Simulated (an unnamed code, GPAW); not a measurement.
# Work function of a 7-layer slab of Zn(0001) at several levels, part 2 of 3

How far do functional and basis move the work function of a 7-layer slab of Zn(0001)?

GPAW 26.7.0 and the unnamed code; unnamed-code plane waves; slab in vacuum with a dipole correction, relaxation (the session's first sound run).

So far, upper work function (eV): step 2 (relaxation) 4.08.

### Step 3. The slab's potential

With the geometry fixed, the planar mean of the potential gives the vacuum level on each side.

This step: GPAW, PAW setups; slab in vacuum (GPAW 26.7.0).

The input, run.py:

```python
import json
import numpy as np
from ase import Atoms
from gpaw import GPAW, PW

slab = Atoms(
    ['Zn', 'Zn', 'Zn', 'Zn', 'Zn', 'Zn', 'Zn'],
    positions=[
        [0.00000, 0.00000, 8.00000],
        [2.66000, 1.53575, 10.46848],
        [0.00000, 0.00000, 12.93696],
        [2.66000, 1.53575, 15.40340],
        [-0.00000, 0.00000, 17.86819],
        [2.66000, 1.53575, 20.33551],
        [0.00000, 0.00000, 22.86894]],
    cell=[[2.66, 0.0, 0.0], [1.33, 2.30363, 0.0], [0.0, 0.0, 30.81088]],
    pbc=[True, True, False])

slab.calc = GPAW(mode=PW(400), xc='PBE', kpts={'size': (14, 14, 1), 'gamma': True},
                 occupations={'name': 'fermi-dirac', 'width': 0.1}, nbands='160%',
                 convergence={'density': 1e-05}, maxiter=200,
                 poissonsolver={'dipolelayer': 'xy'},
                 symmetry={'tolerance': 1e-3}, txt='slab.txt')
result = {}
energy = slab.get_potential_energy()
fermi = slab.calc.get_fermi_level()
v = slab.calc.get_electrostatic_potential().mean((0, 1)) - fermi
n = slab.calc.get_pseudo_density().mean((0, 1))
L = slab.cell[2, 2]
z = np.arange(len(v)) * L / len(v)
low, high = slab.positions[:, 2].min(), slab.positions[:, 2].max()
below, above = np.interp([low - 5.8, high + 5.8], z, v)
slopes = [np.interp(x, z, np.gradient(v, z)) for x in (low - 5.8, high + 5.8)]
eps = np.array([[slab.calc.get_eigenvalues(k, s) for k in range(len(slab.calc.get_ibz_k_points()))]
                for s in range(slab.calc.get_number_of_spins())]) - fermi
top, bottom = eps[eps < 0].max(), eps[eps > 0].min()
dipole = slab.get_dipole_moment()[2]
print(f'energy {energy:.4f} eV, Fermi level {fermi:.4f} eV, dipole {dipole:.5f} e A')
print(f'potential 5.8 A off the faces, from the Fermi level: lower {below:.4f} eV, upper {above:.4f} eV')
print(f'slope of the potential there: lower {slopes[0]:.5f}, upper {slopes[1]:.5f} eV/A')
print(f'nearest levels on the mesh: {top:.4f} and {bottom:.4f} eV')
print('magnetic moment', round(slab.get_magnetic_moment(), 3))
result.update(energy=energy, fermi=fermi, dipole=dipole, below=below, above=above, slopes=slopes, edges=[top, bottom],
              z=z.tolist(), v=v.tolist(), n=n.tolist(), positions=slab.positions.tolist(),
              forces=slab.get_forces(apply_constraint=False).tolist(), moments=slab.get_magnetic_moments().tolist())
json.dump(result, open('result.json', 'w'))
```

Started as:

```sh
OMP_NUM_THREADS=1 OPENBLAS_NUM_THREADS=1 python run.py
```

The log of the run:

```text
energy -7.7784 eV, Fermi level 1.9426 eV, dipole 0.00080 e A
potential 5.8 A off the faces, from the Fermi level: lower 4.1206 eV, upper 4.0846 eV
slope of the potential there: lower -0.00007, upper 0.00010 eV/A
nearest levels on the mesh: -0.0659 and 0.0166 eV
magnetic moment 0.0
```

This step gave:

| Property | Result |
| --- | --- |
| dipole along the normal | 8.00e-4 e·Å |
| levels nearest the Fermi level on the mesh | -0.06586, 0.01656 eV from the Fermi level |
| upper work function | 4.085 eV |
| lower work function | 4.121 eV |

The electrostatic potential energy of an electron (without an applied field's), less the Fermi level, planar mean oscillates, so the rows of the table below give means over windows of 2.46 Å about each position, cut where the curve ends. Its maxima inside the range that stand out by 2 % of the span (Å: eV): 9.2: 0.652, 11.7: 0.686, 14.1: 0.679, 16.7: 0.666, 19.1: 0.663, 21.6: 0.946. Its minima: 8.0: -17.1, 10.5: -17.3, 12.9: -17.3, 15.4: -17.3, 17.9: -17.3, 20.3: -17.3, 22.9: -17.0.

Electrostatic potential energy of an electron (without an applied field's), less the Fermi level, planar mean against z; means over each step:

```tsv
z (Å)	electrostatic potential energy of an electron (without an applied field's), less the Fermi level, planar mean (eV)
1.23	4.12
3.69	4.12
6.15	2.69
8.61	-6.59
11.07	-6.67
13.53	-6.67
15.99	-6.69
18.45	-6.67
20.91	-6.50
23.37	-5.70
25.83	4.00
28.29	4.08
```

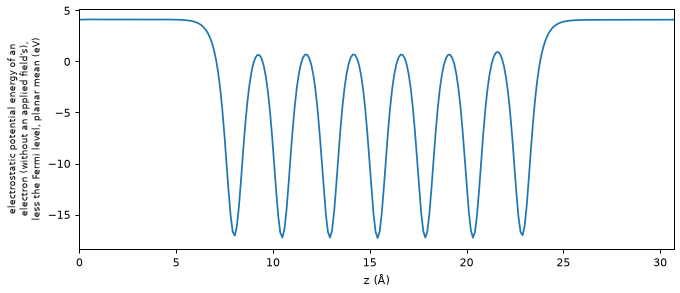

Electrostatic potential energy of an electron (without an applied field's), less the Fermi level, planar mean against z.

The pseudo valence density, planar mean oscillates, so the rows of the table below give means over windows of 2.57 Å about each position, cut where the curve ends. Its maxima inside the range that stand out by 2 % of the span (Å: e/Å³): 7.9: 2.27, 10.5: 2.37, 12.8: 2.23, 15.4: 2.37, 18.0: 2.21, 20.3: 2.37, 22.9: 2.36. Its minima: 9.2: 0.145, 11.8: 0.149, 14.1: 0.148, 16.7: 0.149, 19.0: 0.148, 21.6: 0.134.

Pseudo valence density, planar mean against z; means over each step:

```tsv
z (Å)	pseudo valence density, planar mean (e/Å³)
3.85	1.6e-4
6.42	0.162
8.99	0.827
11.56	0.841
14.13	0.850
16.70	0.850
19.27	0.837
21.84	0.785
24.41	0.181
26.98	1.8e-4
```

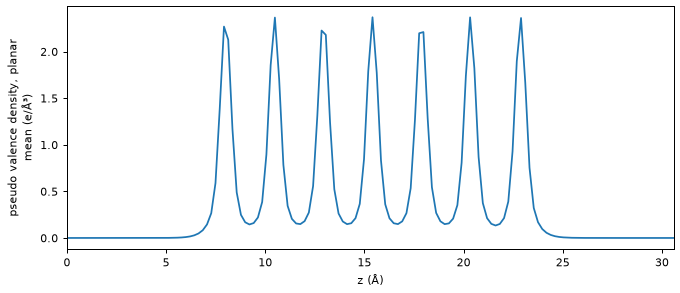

Pseudo valence density, planar mean, plotted against z.

Force by atom:

```tsv
atom	x (eV/Å)	y (eV/Å)	z (eV/Å)	size
Zn1	0.0000	0.0000	-0.0551	0.0551
Zn2	0.0000	0.0000	0.0774	0.0774
Zn3	0.0000	0.0000	-0.0103	0.0103
Zn4	0.0000	0.0000	-0.0015	0.0015
Zn5	0.0000	0.0000	-0.0036	0.0036
Zn6	0.0000	0.0000	0.0037	0.0037
Zn7	0.0000	0.0000	-0.0103	0.0103
```

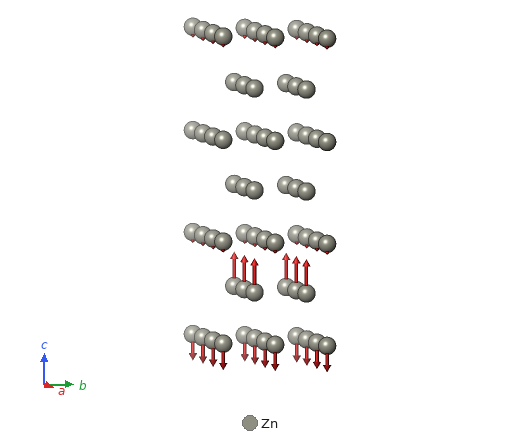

Force as arrows, the longest 0.0774 eV/Å. 3×2×1 cells are drawn. Some periodic images of atoms are drawn too.

The potential is flat to 9.7e-5 eV/Å where it is read, so the vacuum is wide enough. The geometry is the other program's minimum; here the largest force on a free atom is 0.010 eV/Å.

### Step 4. Self-consistent run: xc = "vdW-DF2"

The same geometry under vdW-DF2, to see how far the functional moves the levels against the vacuum (the van der Waals functionals take revPBE setups).

run.py, as its differences from that of step 3:

```diff
@@ -18,3 +18,3 @@
 
-slab.calc = GPAW(mode=PW(400), xc='PBE', kpts={'size': (14, 14, 1), 'gamma': True},
+slab.calc = GPAW(mode=PW(400), xc='vdW-DF2', kpts={'size': (14, 14, 1), 'gamma': True},
                  occupations={'name': 'fermi-dirac', 'width': 0.1}, nbands='160%',
```

The log of the run:

```text
energy -415.2976 eV, Fermi level 1.9614 eV, dipole 0.00056 e A
potential 5.8 A off the faces, from the Fermi level: lower 4.3373 eV, upper 4.3082 eV
slope of the potential there: lower -0.00022, upper 0.00031 eV/A
nearest levels on the mesh: -0.0439 and 0.0711 eV
magnetic moment 0.0
```

This step gave:

```
dipole along the normal                    : 5.62e-4 e·Å
levels nearest the Fermi level on the mesh : -0.04392, 0.07112 eV from the Fermi level
upper work function                        : 4.308 eV
lower work function                        : 4.337 eV
```

The electrostatic potential energy of an electron (without an applied field's), less the Fermi level, planar mean oscillates, so the rows of the table below give means over windows of 2.46 Å about each position, cut where the curve ends. Its maxima inside the range that stand out by 2 % of the span (Å: eV): 9.2: 0.274, 11.7: 0.321, 14.1: 0.314, 16.7: 0.302, 19.1: 0.297, 21.6: 0.570. Its minima: 8.0: -17.1, 10.5: -17.3, 12.9: -17.3, 15.4: -17.4, 17.9: -17.3, 20.3: -17.3, 22.9: -17.1.

Electrostatic potential energy of an electron (without an applied field's), less the Fermi level, planar mean against z; means over each step:

```tsv
z (Å)	electrostatic potential energy of an electron (without an applied field's), less the Fermi level, planar mean (eV)
1.23	4.34
3.69	4.33
6.15	2.78
8.61	-6.79
11.07	-6.88
13.53	-6.87
15.99	-6.90
18.45	-6.88
20.91	-6.71
23.37	-5.75
25.83	4.19
28.29	4.31
```

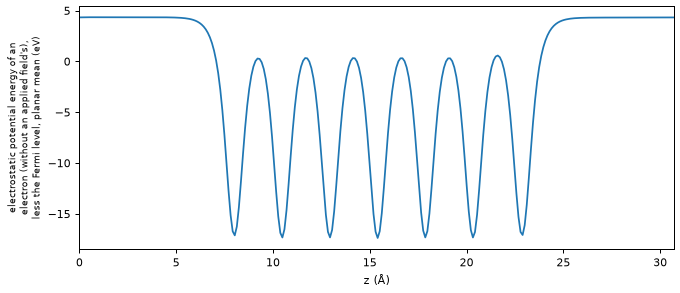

Electrostatic potential energy of an electron (without an applied field's), less the Fermi level, planar mean against z.

The pseudo valence density, planar mean oscillates, so the rows of the table below give means over windows of 2.57 Å about each position, cut where the curve ends. Its maxima inside the range that stand out by 2 % of the span (Å: e/Å³): 7.9: 2.27, 10.5: 2.37, 12.8: 2.23, 15.4: 2.37, 18.0: 2.21, 20.3: 2.37, 22.9: 2.36. Its minima: 9.2: 0.138, 11.8: 0.142, 14.1: 0.141, 16.7: 0.142, 19.0: 0.142, 21.6: 0.127.

The pseudo valence density, planar mean by z; means over each step:

```tsv
z (Å)	pseudo valence density, planar mean (e/Å³)
1.28	0
3.85	2.4e-4
6.42	0.162
8.99	0.826
11.56	0.841
14.13	0.850
16.70	0.850
19.27	0.837
21.84	0.784
24.41	0.181
26.98	2.6e-4
29.55	0
```

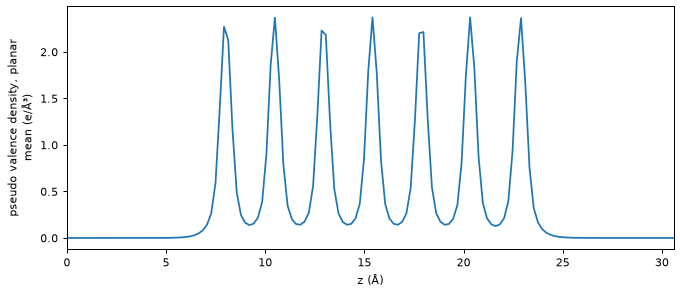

Pseudo valence density, planar mean, plotted against z.

Force by atom:

```tsv
atom	x (eV/Å)	y (eV/Å)	z (eV/Å)	size
Zn1	0.000	0.000	-0.488	0.488
Zn2	0.000	0.000	0.066	0.066
Zn3	0.000	0.000	-0.011	0.011
Zn4	0.000	0.000	-0.002	0.002
Zn5	0.000	0.000	-0.002	0.002
Zn6	0.000	0.000	0.046	0.046
Zn7	0.000	0.000	0.390	0.390
```

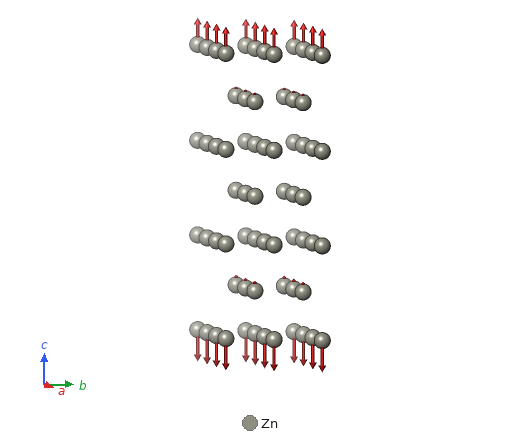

Force as arrows, the longest 0.488 eV/Å. 3×2×1 cells are drawn. Some periodic images of atoms are drawn too.

The upper face's work function is 4.308 eV, against 4.085 eV in the first plane-wave PBE run at this geometry.

### Step 5. Self-consistent run: xc = "RPBE"

The same geometry under RPBE, to see how far the functional moves the levels against the vacuum.

run.py, as its differences from that of step 4:

```diff
@@ -18,3 +18,3 @@
 
-slab.calc = GPAW(mode=PW(400), xc='vdW-DF2', kpts={'size': (14, 14, 1), 'gamma': True},
+slab.calc = GPAW(mode=PW(400), xc='RPBE', kpts={'size': (14, 14, 1), 'gamma': True},
                  occupations={'name': 'fermi-dirac', 'width': 0.1}, nbands='160%',
```

The log of the run:

```text
energy -5.1807 eV, Fermi level 2.0875 eV, dipole 0.00083 e A
potential 5.8 A off the faces, from the Fermi level: lower 3.9807 eV, upper 3.9438 eV
slope of the potential there: lower -0.00009, upper 0.00011 eV/A
nearest levels on the mesh: -0.0619 and 0.0058 eV
magnetic moment 0.0
```

Numbers from this step:

```
dipole along the normal                    : 8.32e-4 e·Å
levels nearest the Fermi level on the mesh : -0.06188, 0.005757 eV from the Fermi level
upper work function                        : 3.944 eV
lower work function                        : 3.981 eV
```

The upper face's work function is 3.944 eV, against 4.085 eV in the first plane-wave PBE run at this geometry.

### Step 6. Self-consistent run: xc = "revPBE"

The same geometry under revPBE, to see how far the functional moves the levels against the vacuum.

run.py, as its differences from that of step 5:

```diff
@@ -18,3 +18,3 @@
 
-slab.calc = GPAW(mode=PW(400), xc='RPBE', kpts={'size': (14, 14, 1), 'gamma': True},
+slab.calc = GPAW(mode=PW(400), xc='revPBE', kpts={'size': (14, 14, 1), 'gamma': True},
                  occupations={'name': 'fermi-dirac', 'width': 0.1}, nbands='160%',
```

The log of the run:

```text
energy -5.6117 eV, Fermi level 2.0572 eV, dipole 0.00083 e A
potential 5.8 A off the faces, from the Fermi level: lower 3.9967 eV, upper 3.9599 eV
slope of the potential there: lower -0.00009, upper 0.00011 eV/A
nearest levels on the mesh: -0.0633 and 0.0088 eV
magnetic moment 0.0
```

This step gave:

```
dipole along the normal                    : 8.27e-4 e·Å
levels nearest the Fermi level on the mesh : -0.06330, 0.008770 eV from the Fermi level
upper work function                        : 3.960 eV
lower work function                        : 3.997 eV
```

The electrostatic potential energy of an electron (without an applied field's), less the Fermi level, planar mean oscillates, so the rows of the table below give means over windows of 2.46 Å about each position, cut where the curve ends. Its maxima inside the range that stand out by 2 % of the span (Å: eV): 9.2: 0.543, 11.7: 0.577, 14.1: 0.571, 16.7: 0.558, 19.1: 0.554, 21.6: 0.838. Its minima: 8.0: -17.2, 10.5: -17.4, 12.9: -17.4, 15.4: -17.4, 17.9: -17.4, 20.3: -17.4, 22.9: -17.1.

Table of electrostatic potential energy of an electron (without an applied field's), less the Fermi level, planar mean by z; means over each step:

```tsv
z (Å)	electrostatic potential energy of an electron (without an applied field's), less the Fermi level, planar mean (eV)
1.23	4.00
3.69	3.99
6.15	2.57
8.61	-6.70
11.07	-6.78
13.53	-6.78
15.99	-6.80
18.45	-6.78
20.91	-6.61
23.37	-5.81
25.83	3.88
28.29	3.96
```

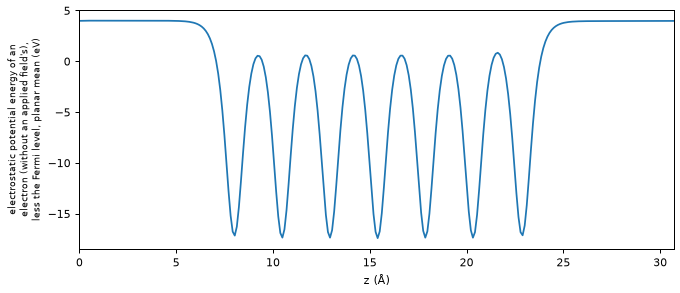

Electrostatic potential energy of an electron (without an applied field's), less the Fermi level, planar mean against z.

The upper face's work function is 3.960 eV, against 4.085 eV in the first plane-wave PBE run at this geometry.

### Step 7. OptPBE vdW: xc = "optPBE-vdW"

The same geometry under optPBE-vdW, to see how far the functional moves the levels against the vacuum (the van der Waals functionals take revPBE setups).

run.py, as its differences from that of step 6:

```diff
@@ -18,3 +18,3 @@
 
-slab.calc = GPAW(mode=PW(400), xc='revPBE', kpts={'size': (14, 14, 1), 'gamma': True},
+slab.calc = GPAW(mode=PW(400), xc='optPBE-vdW', kpts={'size': (14, 14, 1), 'gamma': True},
                  occupations={'name': 'fermi-dirac', 'width': 0.1}, nbands='160%',
```

The log of the run:

```text
energy -86.0155 eV, Fermi level 1.9416 eV, dipole 0.00073 e A
potential 5.8 A off the faces, from the Fermi level: lower 4.2447 eV, upper 4.2106 eV
slope of the potential there: lower -0.00014, upper 0.00017 eV/A
nearest levels on the mesh: -0.0657 and 0.0274 eV
magnetic moment 0.0
```

Numbers from this step:

```
dipole along the normal                    : 7.33e-4 e·Å
levels nearest the Fermi level on the mesh : -0.06574, 0.02738 eV from the Fermi level
upper work function                        : 4.211 eV
lower work function                        : 4.245 eV
```

The electrostatic potential energy of an electron (without an applied field's), less the Fermi level, planar mean oscillates, so the rows of the table below give means over windows of 2.46 Å about each position, cut where the curve ends. Its maxima inside the range that stand out by 2 % of the span (Å: eV): 9.2: 0.476, 11.7: 0.518, 14.1: 0.511, 16.7: 0.498, 19.1: 0.494, 21.6: 0.773. Its minima: 8.0: -17.1, 10.5: -17.3, 12.9: -17.3, 15.4: -17.3, 17.9: -17.3, 20.3: -17.3, 22.9: -17.0.

Table of electrostatic potential energy of an electron (without an applied field's), less the Fermi level, planar mean by z; means over each step:

```tsv
z (Å)	electrostatic potential energy of an electron (without an applied field's), less the Fermi level, planar mean (eV)
1.23	4.24
3.69	4.24
6.15	2.72
8.61	-6.68
11.07	-6.75
13.53	-6.75
15.99	-6.78
18.45	-6.76
20.91	-6.59
23.37	-5.73
25.83	4.10
28.29	4.21
```

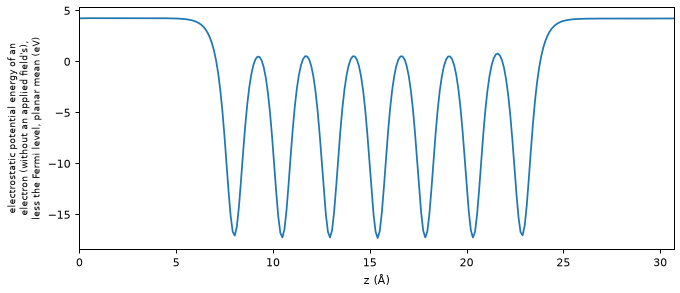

Electrostatic potential energy of an electron (without an applied field's), less the Fermi level, planar mean, plotted against z.

The upper face's work function is 4.211 eV, against 4.085 eV in the first plane-wave PBE run at this geometry.

### Step 8. Self-consistent run: xc = "LDA"

The same geometry under LDA, to see how far the functional moves the levels against the vacuum.

run.py, as its differences from that of step 7:

```diff
@@ -18,3 +18,3 @@
 
-slab.calc = GPAW(mode=PW(400), xc='optPBE-vdW', kpts={'size': (14, 14, 1), 'gamma': True},
+slab.calc = GPAW(mode=PW(400), xc='LDA', kpts={'size': (14, 14, 1), 'gamma': True},
                  occupations={'name': 'fermi-dirac', 'width': 0.1}, nbands='160%',
```

The log of the run:

```text
energy -12.6554 eV, Fermi level 1.5816 eV, dipole 0.00077 e A
potential 5.8 A off the faces, from the Fermi level: lower 4.4261 eV, upper 4.3910 eV
slope of the potential there: lower -0.00007, upper 0.00011 eV/A
nearest levels on the mesh: -0.0668 and 0.0405 eV
magnetic moment 0.0
```

This step gave:

* dipole along the normal: 7.71e-4 e·Å
* levels nearest the Fermi level on the mesh: -0.06676, 0.04048 eV from the Fermi level
* upper work function: 4.391 eV
* lower work function: 4.426 eV

The electrostatic potential energy of an electron (without an applied field's), less the Fermi level, planar mean oscillates, so the rows of the table below give means over windows of 2.46 Å about each position, cut where the curve ends. Its maxima inside the range that stand out by 2 % of the span (Å: eV): 9.2: 1.04, 11.7: 1.08, 14.1: 1.07, 16.7: 1.06, 19.1: 1.05, 21.6: 1.33. Its minima: 8.0: -16.7, 10.5: -16.8, 12.9: -16.9, 15.4: -16.9, 17.9: -16.9, 20.3: -16.9, 22.9: -16.7.

Electrostatic potential energy of an electron (without an applied field's), less the Fermi level, planar mean against z; means over each step:

```tsv
z (Å)	electrostatic potential energy of an electron (without an applied field's), less the Fermi level, planar mean (eV)
1.23	4.42
3.69	4.42
6.15	3.01
8.61	-6.19
11.07	-6.26
13.53	-6.26
15.99	-6.28
18.45	-6.26
20.91	-6.09
23.37	-5.33
25.83	4.31
28.29	4.39
```

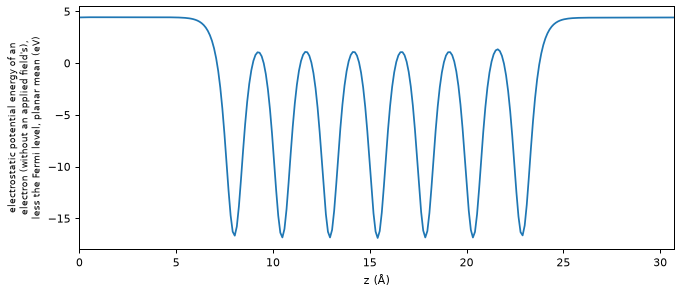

Electrostatic potential energy of an electron (without an applied field's), less the Fermi level, planar mean, plotted against z.

The upper face's work function is 4.391 eV, against 4.085 eV in the first plane-wave PBE run at this geometry.

### Step 9. Real-space grid: mode = "fd"

A real-space grid is a second complete basis, so it checks the plane-wave result.

run.py, as its differences from that of step 8:

```diff
@@ -3,3 +3,3 @@
 from ase import Atoms
-from gpaw import GPAW, PW
+from gpaw import GPAW
 
@@ -18,3 +18,3 @@
 
-slab.calc = GPAW(mode=PW(400), xc='LDA', kpts={'size': (14, 14, 1), 'gamma': True},
+slab.calc = GPAW(mode='fd', h=0.18, xc='PBE', kpts={'size': (14, 14, 1), 'gamma': True},
                  occupations={'name': 'fermi-dirac', 'width': 0.1}, nbands='160%',
```

The log of the run:

```text
energy -8.3188 eV, Fermi level -4.1024 eV, dipole 0.00083 e A
potential 5.8 A off the faces, from the Fermi level: lower 4.1203 eV, upper 4.0845 eV
slope of the potential there: lower -0.00005, upper 0.00005 eV/A
nearest levels on the mesh: -0.0656 and 0.0158 eV
magnetic moment 0.0
```

Numbers from this step:

```
dipole along the normal                    : 8.27e-4 e·Å
levels nearest the Fermi level on the mesh : -0.06563, 0.01578 eV from the Fermi level
upper work function                        : 4.084 eV
lower work function                        : 4.120 eV
```

The electrostatic potential energy of an electron (without an applied field's), less the Fermi level, planar mean oscillates, so the rows of the table below give means over windows of 2.51 Å about each position, cut where the curve ends. Its maxima inside the range that stand out by 2 % of the span (Å: eV): 9.2: 0.669, 11.7: 0.701, 14.2: 0.705, 16.7: 0.697, 19.1: 0.690, 21.6: 0.947. Its minima: 8.0: -17.0, 10.5: -17.3, 13.0: -17.1, 15.4: -17.3, 17.9: -17.1, 20.3: -17.3, 22.8: -17.0.

Electrostatic potential energy of an electron (without an applied field's), less the Fermi level, planar mean against z; means over each step:

```tsv
z (Å)	electrostatic potential energy of an electron (without an applied field's), less the Fermi level, planar mean (eV)
1.25	4.12
3.76	4.12
6.27	2.08
8.79	-6.63
11.29	-6.72
13.80	-6.77
16.31	-6.75
18.82	-6.78
21.33	-6.34
23.84	-3.41
26.35	4.06
28.86	4.08
```

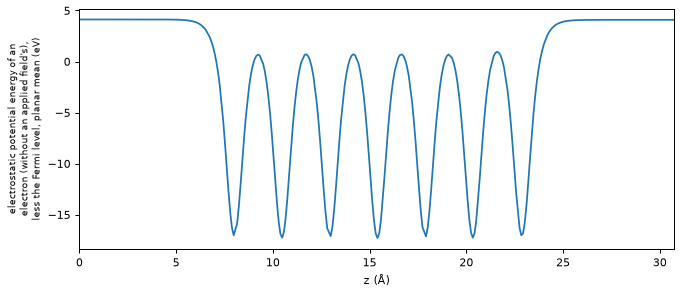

Electrostatic potential energy of an electron (without an applied field's), less the Fermi level, planar mean, plotted against z.

The upper face's work function is 4.084 eV, against 4.085 eV in the first plane-wave PBE run at this geometry.

(Part 2 of 3 ends here.)

[Logs are printed without paths, hosts, clocks, repeated set-up lines and the standing remarks that a program may print on its own settings, such as how far it seeks lower states.]

[Hosts, paths, dates, database ids (printed as entryN), source tags and the programs' standing remarks are cut or masked in the printed files.]
